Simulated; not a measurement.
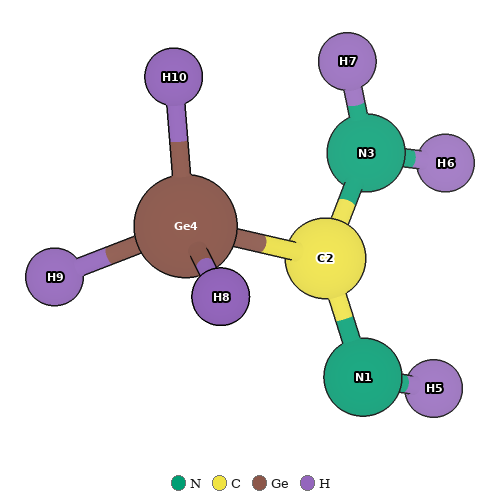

The system is CH₆GeN₂, SMILES N=[C](N)[GeH3]; the picture shows the reference structure. First axis: dihedral Ge4–C2–N3–H6. Second axis: dihedral H5–N1–C2–Ge4. Nothing is relaxed (all other coordinates rigid). Grid: 12 × 12 points. Points are written as (first, second). Energies: kJ/mol, counted from the lowest grid point. Energies and slopes of some neighbouring points disagree (a jump in structure or state, or too coarse a mesh). The dihedral twists a double bond; near 90° a spin-restricted reference is unreliable. Computed with RKS PBE0-D4/def2-TZVP.

Its coordinates:

| atom | x (Å) | y (Å) | z (Å) |
| --- | --- | --- | --- |
| N | -1.4568 | 0.8969 | -0.1906 |
| C | -0.2676 | 0.4503 | -0.1220 |
| N | 0.8916 | 1.1394 | -0.3551 |
| Ge | -0.0882 | -1.4171 | 0.4916 |
| H | -1.4884 | 1.8760 | -0.4878 |
| H | 0.8379 | 2.0493 | -0.7870 |
| H | 1.7474 | 0.6333 | -0.4975 |
| H | -1.0928 | -2.2900 | -0.2636 |
| H | -0.3481 | -1.4781 | 2.0016 |
| H | 1.3483 | -1.9111 | 0.2133 |

Range: dihedral Ge4–C2–N3–H6 from −180 to 150°; dihedral H5–N1–C2–Ge4 from −180 to 150°.

**What will the energy surface look like?**

The lowest grid point is at (−180°, −180°). Some other grid points that lie below all their computed neighbours, which need not make them true minima: (0°, −180°) (2.3 kJ/mol higher); (−180°, 0°) (3.6 kJ/mol higher); (0°, 0°) (8 kJ/mol higher). The highest grid point, (90°, 90°), lies 264 kJ/mol above the lowest.

```csv
"dihedral H5–N1–C2–Ge4 ↓, dihedral Ge4–C2–N3–H6 →",−180,−150,−120,−90,−60,−30,0,30,60,90,120,150
150,23,48,86,93,58,25,22,48,84,91,60,28
120,83,115,165,177,132,88,82,116,165,178,136,92
90,127,165,234,262,204,145,132,172,239,264,206,144
60,89,120,181,208,166,115,101,134,191,212,165,108
30,28,52,98,116,85,47,38,64,107,122,87,44
0,4,27,65,74,42,11,8,35,72,80,49,14
−30,27,56,95,97,56,23,25,59,99,103,66,31
−60,88,128,179,176,121,79,82,127,181,184,133,90
−90,132,181,248,248,181,130,131,182,251,253,188,136
−120,91,128,182,191,144,102,97,134,185,191,144,99
−150,27,53,94,104,71,38,33,58,95,102,71,36
−180,0,23,58,66,36,7,2,25,56,63,36,7
```

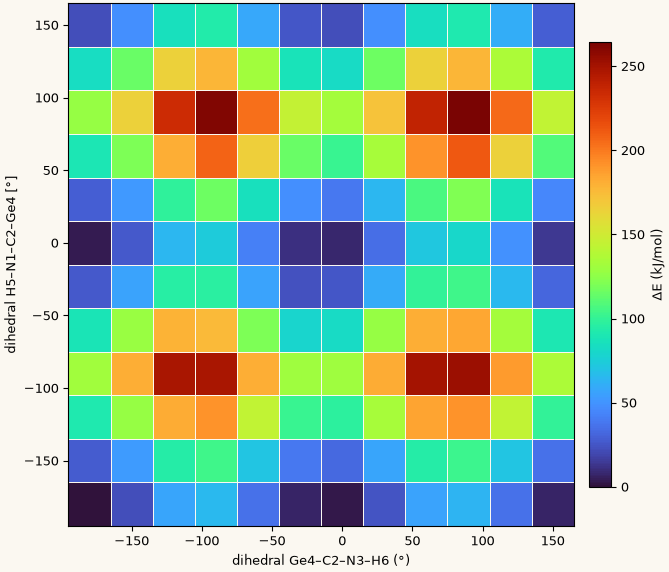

The picture shows one coloured cell a grid point.

Each point was launched as `dft run input.yaml --threads 1 --pin off --max-ram 2560MiB --backend cpu --events-out ev --progress --plain --runs-dir out`. The whole map (144 points run) took 24 min on 1 thread of Arm Neoverse V2, with other jobs on the host.
